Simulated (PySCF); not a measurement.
## Electronic structure of C2H8BrFSi2 (SMILES F[C@H]([SiH3])C[SiH2]Br) in real space

The calculation's input:

```
{"job": {"kind": "uv", "xc": "CAM-B3LYP", "basis": "def2-SVPD", "nstates": 8, "ntriplets": 3}, "charge": 0, "multiplicity": 1}
F     -0.297574    -1.419149    -0.968221
C     -0.621496    -0.504479     0.039621
Si    -2.340554     0.253189    -0.378982
C      0.506218     0.509590     0.145201
Si     2.194412    -0.353069     0.248508
Br     3.689826     1.241475     0.662671
H     -0.658186    -1.109078     0.954609
H     -2.670923     1.160304     0.719816
H     -2.187368     0.970942    -1.642177
H     -3.294027    -0.845661    -0.489775
H      0.482489     1.171237    -0.724603
H      0.324120     1.133231     1.022181
H      2.265672    -1.250794     1.394121
H      2.606713    -0.958211    -1.005134
```

Command:

```sh
OMP_NUM_THREADS=1 python probes_run.py task.json out
```

Geometry: GFN2-xTB.

These are results of CAM-B3LYP/def2-SVPD, SCF density, gas phase in PySCF, not measurements.

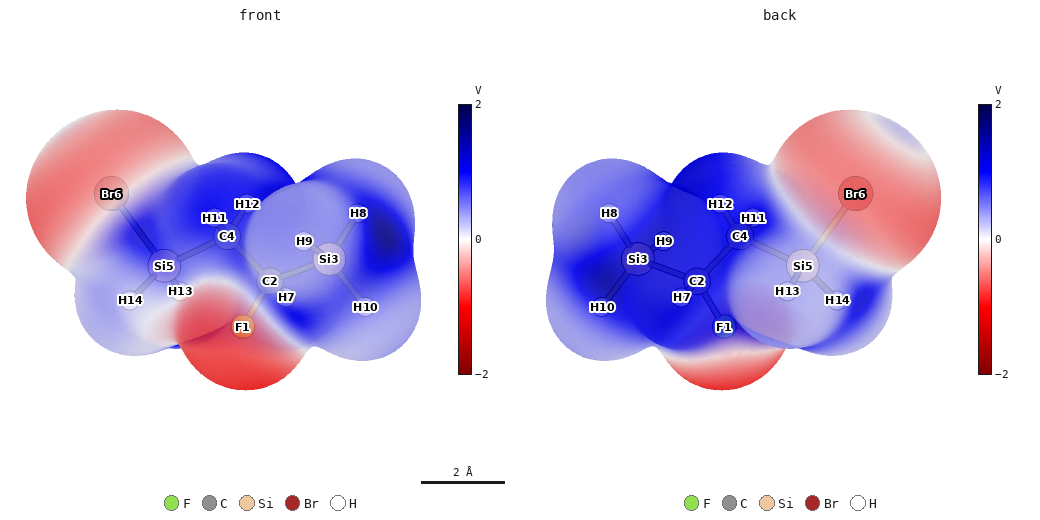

Figure 1. The electrostatic potential painted on the density surface at 0.002 e/bohr³, seen from the front and from behind; the colour scale runs from red (negative) to blue (positive).

Where is the surface potential most negative and most positive?

Answer. The most negative region (about −0.8 V, or −18 kcal/mol for a unit charge) lies over F1, the most positive (about +1.5 V, or +35 kcal/mol for a unit charge) over Si3. Br6 shows a σ-hole: about +0.2 V at the tip opposite its bond, against about −0.5 V, or −12 kcal/mol for a unit charge on its flanks.

How polar is the molecule by this calculation?

Answer. Its dipole moment is 2.34 D.

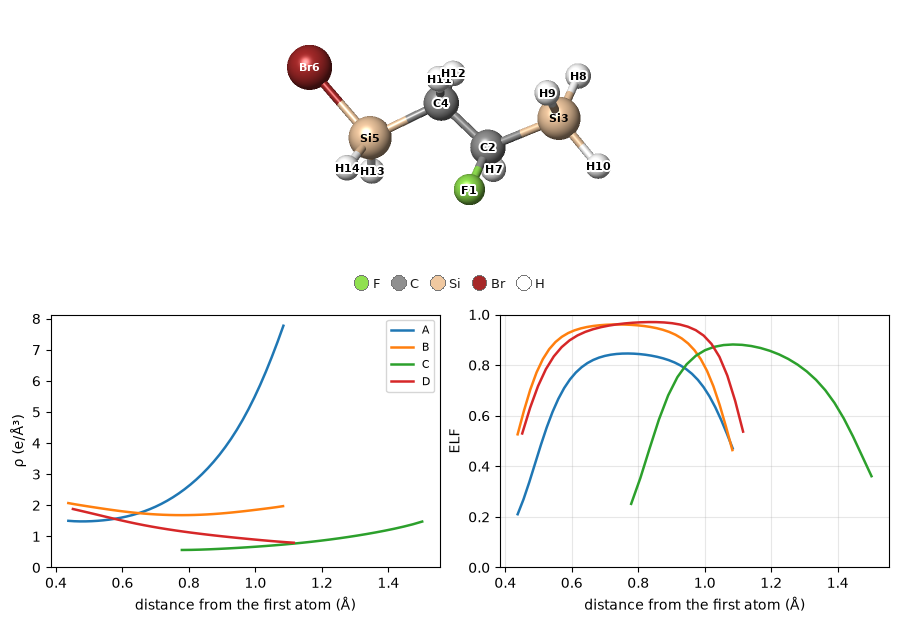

Figure 2. Total electron density and ELF along straight lines between neighbouring atoms. The curves leave out the atomic cores. The structure is drawn too.

Which curve belongs to which contact (C–C, C–F, C–Si and Si–Br)? The first atom named is at distance zero.

Answer. Curve A: C–F (1.40 Å): ρ at the midpoint is about 2 e/Å³, with its minimum of 1.5 e/Å³ about 0.5 Å from C; the ELF peaks at about 0.85 between the atoms, as expected for a polar covalent bond. Curve B: C–C (1.52 Å): the density is about 1.7 e/Å³ at the midpoint; the ELF peaks at about 0.95 between the atoms (a covalent bond). Curve C: Si–Br (2.22 Å): ρ at the midpoint is about 0.77 e/Å³; the ELF peaks at about 0.90 between the atoms; a shared but strongly polarised pair. Curve D: C–Si (1.90 Å): ρ at the midpoint is about 0.95 e/Å³; the ELF peaks at about 1 between the atoms, as expected for a shared electron pair.

Run time: the TDDFT CAM-B3LYP/def2-SVPD run behind this (14 atoms in its input) took 61 s on one thread of Arm Neoverse V1, with a peak memory of 0.98 GiB. The host was shared, so the time is rough.
